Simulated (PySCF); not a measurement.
## C₃H₄FNSe₂: NMR shielding calculation

C₃H₄FNSe₂, computed with GIAO PBE0/pcSseg-1 NMR shielding, non-relativistic, gas phase (PySCF 2.14.0).

The geometry comes from this level: GFN2-xTB. Figures and captions count atoms from 1; the log counts them from 0 in places.

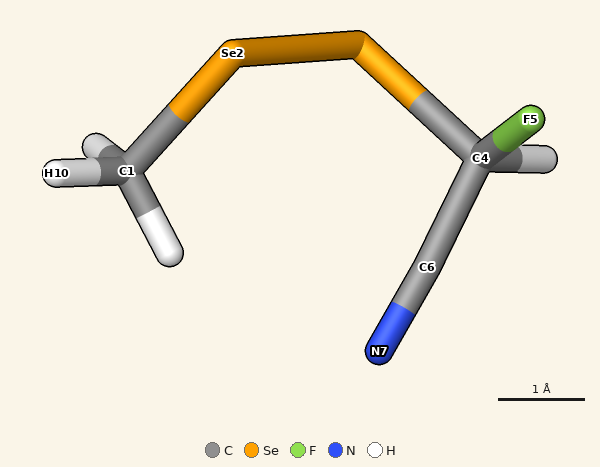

Fig. 1: The input geometry (stick view, seen at a tilt; atoms are numbered from 1 in the order of the input). Bond lengths as drawn: C–C 1.44 Å, C–F 1.36 Å, C–H 1.09 to 1.10 Å, C–N 1.14 Å, C–Se 1.97 to 2.04 Å and Se–Se 2.28 Å.

### Input file
```
{"job": {"kind": "nmr", "xc": "PBE0", "basis": "pcSseg-1"}, "charge": 0, "multiplicity": 1}
C      2.027407     0.408337     0.881107
Se     0.978844    -1.193298     1.347427
Se    -0.100760    -1.582257    -0.618254
C     -1.852866    -0.565359    -0.356963
F     -2.536923    -1.133309     0.670063
C     -1.533497     0.811474    -0.107829
N     -1.206689     1.890289     0.085935
H      2.604660     0.209701    -0.017228
H      1.359421     1.252259     0.734317
H      2.692486     0.599374     1.717679
H     -2.426660    -0.694540    -1.282376
```

The first line tells a small driver script what to run in PySCF; the rest is the geometry in Å.

Run on 1 CPU thread, shared host.

Command:
```bash
OMP_NUM_THREADS=1 python <driver script> task.json out
```

### Output
```
coarse grid: 50512 points
cycle   1  E = -5072.8902785058  dE = -1.154e+00  |g| = 1.136e+00  |ddm| = 3.436e+00
cycle   2  E = -5072.6139416403  dE =  2.763e-01  |g| = 1.446e+00  |ddm| = 1.416e+00
cycle   3  E = -5072.9265427333  dE = -3.126e-01  |g| = 5.878e-01  |ddm| = 1.280e+00
cycle   4  E = -5072.9958584712  dE = -6.932e-02  |g| = 1.440e-01  |ddm| = 4.153e-01
cycle   5  E = -5072.9991292978  dE = -3.271e-03  |g| = 4.514e-02  |ddm| = 1.116e-01
cycle   6  E = -5072.9994557635  dE = -3.265e-04  |g| = 7.294e-03  |ddm| = 3.132e-02
cycle   7  E = -5072.9994617214  dE = -5.958e-06  |g| = 2.971e-03  |ddm| = 1.028e-02
final grid: 103856 points
cycle   8  E = -5072.9994772635  dE =  2.006e-06  |g| = 4.368e-03  |ddm| = 8.086e-03
cycle   9  E = -5072.9994718453  dE =  5.418e-06  |g| = 6.712e-03  |ddm| = 1.182e-02
cycle  10  E = -5072.9994811032  dE = -9.258e-06  |g| = 7.181e-04  |ddm| = 7.195e-03
cycle  11  E = -5072.9994812111  dE = -1.078e-07  |g| = 1.256e-04  |ddm| = 5.131e-04
cycle  12  E = -5072.9994812141  dE = -3.040e-09  |g| = 2.575e-05  |ddm| = 9.486e-05
cycle  13  E = -5072.9994812142  dE = -1.055e-10  |g| = 4.065e-06  |ddm| = 1.841e-05
```

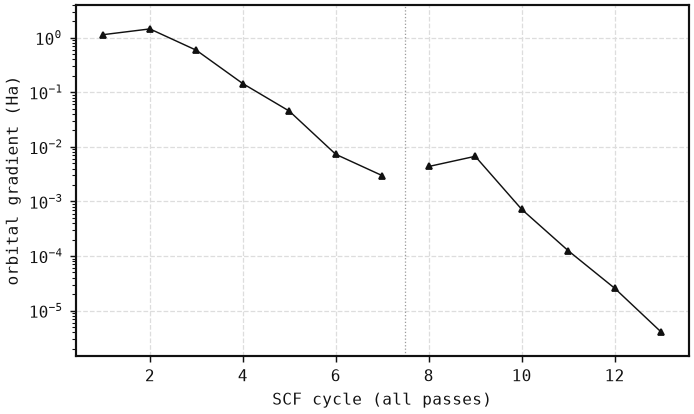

Fig. 2: Convergence of the self-consistent field: orbital gradient against the SCF cycle. The dotted line marks the change from a coarse to the final integration grid. The first 7 cycles use a coarse grid, the final grid takes over at cycle 8, and the field converges after 13 cycles in all.

```
converged SCF energy = -5072.9994812142

GIAO shielding tensors (ppm)
atom      isotropic    diamagn.    paramagn.     s11        s22        s33       span
  0 C      163.609     248.578     -84.970    130.396    169.230    191.200     60.804
  1 Se    1540.626    2997.080   -1456.454   1209.413   1386.558   2025.906    816.492
  2 Se     996.771    2997.417   -2000.647    391.931    921.381   1677.000   1285.070
  3 C       97.254     243.667    -146.414     50.805    102.541    138.415     87.609
  4 F      372.705     469.402     -96.697    322.180    384.592    411.342     89.162
  5 C       64.800     262.718    -197.918    -58.208    -40.874    293.483    351.690
  6 N      -54.670     337.583    -392.254   -216.144   -186.206    238.339    454.483
  7 H       29.205      29.560      -0.355     23.882     26.976     36.758     12.875
  8 H       27.708      30.889      -3.181     20.039     28.098     34.986     14.947
  9 H       30.033      28.490       1.543     24.002     26.100     39.997     15.995
 10 H       25.672      27.528      -1.856     22.172     24.164     30.680      8.508
```

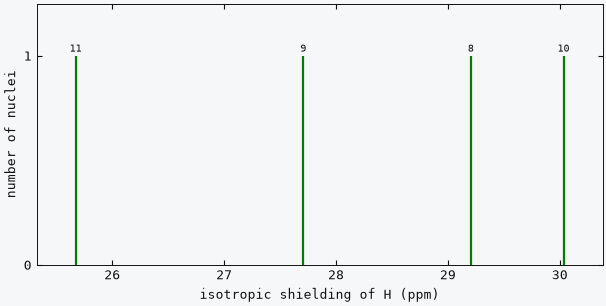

Fig. 3: Isotropic shieldings of the hydrogen nuclei in this fixed geometry, labelled by atom number; shielding grows to the right, so chemical shift grows to the left. The least shielded is H11 (25.7 ppm), the most shielded H10 (30.0 ppm).

### Key numbers

| quantity | value |
| --- | --- |
| outcome | converged |
| total energy | −5072.999481 hartree |
| HOMO | −7.14 eV |
| LUMO | −1.50 eV |
| dipole moment | 1.84 D |
| isotropic shielding, C | 64.8 to 163.6 ppm |
| isotropic shielding, Se | 996.8 to 1540.6 ppm |
| isotropic shielding, F | 372.7 ppm |
| isotropic shielding, N | −54.7 ppm |
| isotropic shielding, H | 25.7 to 30.0 ppm |
| wall time | 28 s |
| peak memory | 0.91 GiB |

### Remarks

Spin–orbit coupling is left out, which matters for the heavy atoms.

Hardware used: one thread of Intel Xeon Platinum 8488C. The machine was shared with other jobs.
